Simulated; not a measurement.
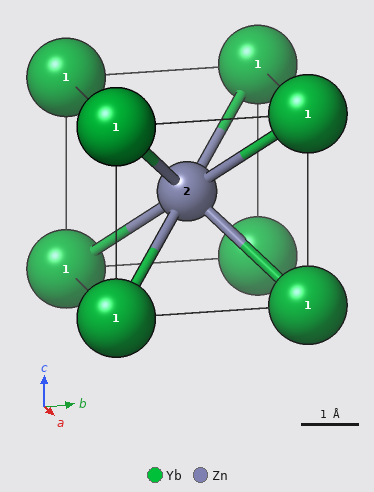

**Figure 1.** The structure (ball-and-stick view of the cell of the calculation, seen slightly off an axis; atoms are numbered from 1 in the order of the input). An atom can appear more than once, as a periodic image.

# YbZn: single-point calculation

The run: single-point calculation of YbZn (Pm-3m, 2 atoms in the cell). Method and program: DFT PBEsol, scalar-relativistic, plane waves, PAW, no spin polarisation.

It belongs to a series of runs on one base structure; here: volume 21.543 Å³/atom. Figures and captions count atoms from 1; the log counts them from 0 in places.

Log
```
Engine: dft, aarch64-unknown-linux-gnu
Pseudopotentials: kind: paw
Pseudopotential: Yb, paw, valence charge 24, recommended cutoff 420 eV (normal), Yb.paw
Pseudopotential: Zn, paw, valence charge 12, recommended cutoff 420 eV (normal), Zn.paw
Functional definition: PBEsol
  exchange = pbesol_x
  correlation = pbesol_c
Crystal: 2 atoms, lattice volume = 43.085 Å³
Basis set: ecut = 420 eV, 847 PW (Γ), exchange–correlation on 48×48×48 points (8 copies of the dense FFT grid, shifted against one another)
Bands: 22, of which v1, the nominal top of the filled ones, is band 18 counted from 1 (17 counted from 0)
Symmetry: 48 space group operations
Space group: Pm-3m (ITA 221), of the structure as read, at distance tolerance 3.5e-5 Å
k-points: 56 of 1000
Non-local potential: Yb, projectors of the file, l = 0: 3, l = 1: 2, l = 2: 2, l = 3: 3
Non-local potential: Zn, projectors of the file, l = 0: 2, l = 1: 2, l = 2: 3, l = 3: 1
PAW form: soft (Blöchl's): semilocal exchange-correlation on the pseudo side does not see the compensation charge
PAW frozen core: Yb, regenerated for the run's functional, and the local potential with it (the file was generated under x = pbe(κ = 0.804, μ = 0.2195149727645171), c = pbe(β = 0.06672455060314922))
PAW frozen core: Zn, regenerated for the run's functional, and the local potential with it (the file was generated under x = pbe(κ = 0.804, μ = 0.2195149727645171), c = pbe(β = 0.06672455060314922))
PAW one-centre angular grid: Yb, 590 points (default); XC on 64 Gauss nodes
PAW one-centre angular grid: Zn, 590 points (default); XC on 64 Gauss nodes
Initial density: superposition of atomic densities (neutral atoms: chi_scale 0, normalization atom), corrected by the library's trained network
Initial wavefunctions: pseudopotential atomic-orbital guess
Functional: x = pbesol(κ = 0.804, μ = 0.12345679012345678), c = pbesol(β = 0.046)
SCF iter   1: F=—  HF=-16958.065172 eV  |F-HF|=—  |Δ(HF+E_count)|=         —  Δρ=1.34e-2  dr2=7.05e-2  ethr=1.77e-3  ⟨swp⟩=5.9  Hψ=5798  notcnv=0
preconditioner: auto → Resta (q_TF=auto, 2.648 Å⁻¹)  ε∞=12.9  [insulator: Δε(μ)=0.099 eV  Ē_g=9.565 eV  σ=0.050 eV  W_gap=0.83  n_scr=18 (ndim 8)  ℏωp=33.0 eV  f_vac=0.000  D(μ)=0.89/eV (n_scr^D=6)  ε∞_Penn≈12.9]
SCF iter   2: F=—  HF=-16958.057819 eV  |F-HF|=—  |Δ(HF+E_count)|=   7.35e-3  Δρ=4.45e-3  dr2=8.67e-3  ethr=1.96e-4  ⟨swp⟩=2.2  Hψ=2817  notcnv=0  defer=10
SCF iter   3: F=—  HF=-16958.056655 eV  |F-HF|=—  |Δ(HF+E_count)|=   1.16e-3  Δρ=1.75e-3  dr2=1.76e-3  ethr=2.41e-5  ⟨swp⟩=2.0  Hψ=1479  notcnv=0  defer=10
SCF iter   4: F=—  HF=-16958.056278 eV  |F-HF|=—  |Δ(HF+E_count)|=   3.76e-4  Δρ=4.68e-4  dr2=6.96e-5  ethr=4.88e-6  ⟨swp⟩=2.6  Hψ=2257  notcnv=0  defer=10
SCF iter   5: F=—  HF=-16958.056306 eV  |F-HF|=—  |Δ(HF+E_count)|=   2.80e-5  Δρ=2.35e-4  dr2=2.64e-5  ethr=1.93e-7  ⟨swp⟩=2.0  Hψ=2085  notcnv=0  defer=10
SCF iter   6: F=—  HF=-16958.056318 eV  |F-HF|=—  |Δ(HF+E_count)|=   1.13e-5  Δρ=6.06e-5  dr2=1.38e-6  ethr=7.35e-8  ⟨swp⟩=2.1  Hψ=1811  notcnv=0  defer=10
SCF iter   7: F=—  HF=-16958.056318 eV  |F-HF|=—  |Δ(HF+E_count)|=   3.08e-7  Δρ=1.86e-5  dr2=1.76e-7  ethr=3.84e-9  ⟨swp⟩=2.7  Hψ=2257  notcnv=0  defer=10
SCF iter   8: F=-16958.056318 eV  HF=-16958.056318 eV  |F-HF|=6.62e-8  |Δ(HF+E_count)|=   9.64e-8  Δρ=4.73e-6  dr2=9.97e-9  ethr=2.78e-10  ⟨swp⟩=8.0  Hψ=6869  notcnv=0
SCF 1 converged in 8 iterations: F = -16958.056318 eV  dr2 = 9.97e-9
  greatest PAW one-centre occupation: 0.997 electrons in one spin orbital (limit 2), on the Yb atom at site 0 (counted from 0), in its partial waves of l = 0
```

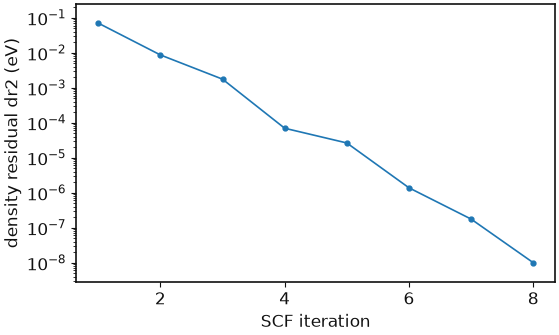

**Figure 2.** Convergence of the self-consistent field: density residual dr2 against the SCF iteration. The residual falls at every step.

```
SCF converged after 8 iterations
Free energy (F): -16958.056318 eV
Harris-Foulkes:  -16958.056318 eV  (|F-HF|=6.62e-8)
Internal energy: -16958.054945 eV  (E = F + TS)
E sigma→0 (E₀):  -16958.055631 eV
Entropy (-TS):   -0.001373 eV (-0.687 meV/atom)
Fermi energy:    12.623630 eV
--- Per-component energies (eV) ---
  E_band       = 122.134099
  E_kinetic    = 491.229079
  E_local      = -7289.342479  (includes V_loc(G=0)·N_el)
  E_nonlocal   = 1157.044901
  E_hartree    = 3144.650383
  E_xc         = -300.833560
  E_vxc        = -259.193648  (∫ρ·V_xc dr)
  E_paw        = -9018.590595  (= ΣΔE_a)
  E_vpaw       = -266.895250  (= ΣTr[D̂ρ^β])
  E_aug_tail   = -0.000373  (compensation charges beyond the density's cutoff)
  E_ewald      = -5144.138850
  E_core_change = 1.926549  (= ΣΔE_core)
  E_smearing   = -0.001373  (= −TS)
  E_closure    = -0.000000  (closes the sum)
  Σ components = -16958.056318   (vs F -16958.056318, Δ=0.00e0)
--- Forces (eV/Å), atoms counted from 1 ---
  atom   1  Yb    -0.00000000     0.00000000     0.00000000
  atom   2  Zn     0.00000000    -0.00000000     0.00000000
  max |Σ_I F_I| component: 3.79e-29 eV/Å
--- Stress (GPa, compression-positive) ---
       -0.003105       0.000000       0.000000
       -0.000000      -0.003105       0.000000
        0.000000      -0.000000      -0.003105
  P = ⅓ Tr σ = -0.0031 GPa (-0.031 kbar)
--- Band table (eV; the first three rows and the last of 56) ---
  k-point 0: bands = ["-38.7340", "-10.9410", "-10.9410", "-10.9410", "5.1280", "5.4265", "5.4265", "5.6480", "5.6480", "5.6480", "12.2390", "12.2390", "12.2390", "12.2405", "12.2405", "12.2405", "12.2896", "13.5847", "13.5847", "17.8266", "17.8266", "17.8266"]
  k-point 1: bands = ["-38.7329", "-10.9750", "-10.9382", "-10.9382", "5.2880", "5.4323", "5.4482", "5.6442", "5.6442", "5.6495", "12.2250", "12.2338", "12.2416", "12.2416", "12.2472", "12.2472", "12.2890", "13.4485", "13.6355", "17.2046", "17.2046", "17.4195"]
  k-point 2: bands = ["-38.7298", "-11.0629", "-10.9307", "-10.9307", "5.4476", "5.4862", "5.6343", "5.6343", "5.6536", "5.7736", "12.1580", "12.2214", "12.2478", "12.2478", "12.2674", "12.2674", "12.2873", "12.8194", "13.7747", "16.3559", "16.3559", "17.2609"]
  k-point 55: bands = ["-38.6978", "-11.1884", "-11.1884", "-11.1884", "5.5406", "5.5406", "5.5406", "5.7902", "5.7902", "11.1573", "11.1573", "11.1573", "11.4759", "12.2511", "12.2511", "12.2511", "12.3082", "12.3082", "12.3082", "13.2121", "18.3669", "18.3669"]
```

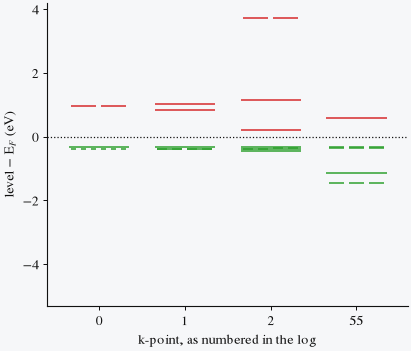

**Figure 3.** Kohn–Sham levels near the Fermi level (dotted) at the few k-points that the log prints; levels within 0.02 eV of each other stand side by side. The system is metallic on the full mesh.

This output came from the following input.

The input
```yaml
crystal:
  lattice:
    - [3.5057169952, 0.0, 0.0]
    - [0.0, 3.5057169952, 0.0]
    - [0.0, 0.0, 3.5057169952]
  atoms:
    - { symbol: Yb, position: [0.0, 0.0, 0.0] }
    - { symbol: Zn, position: [0.5, 0.5, 0.5] }
basis:
  ecutwfc: 420
  ecutrho_ratio: 4
kpoints:
  mp_grid: { grid: [10, 10, 10] }
hamiltonian:
  xc: pbesol
scf:
  occupations: { method: gaussian, width: 0.05 }
output:
  forces: true
  stress: true
  eigenvalues: true
```

Launch command:
```bash
dft run input.yaml --threads 4 --pin off --max-ram 8192MiB --backend cpu --events-out ev --progress --plain --runs-dir out
```

Summary

```tsv
quantity	value
outcome	converged
space group (tolerance 0.01 Å)	Pm-3m (221)
electrons treated	36
free energy	−16958.0563 eV
Fermi energy	12.624 eV
gap on the k-point mesh	none (metallic)
pressure	0.00 GPa
largest force (length of the vector)	under 0.001 eV/Å
hardware	4 threads of Arm Neoverse V2, 24 GiB of memory available, shared host
wall time	1 s (CPU time 3.3 s)
peak memory	0.26 GiB
```
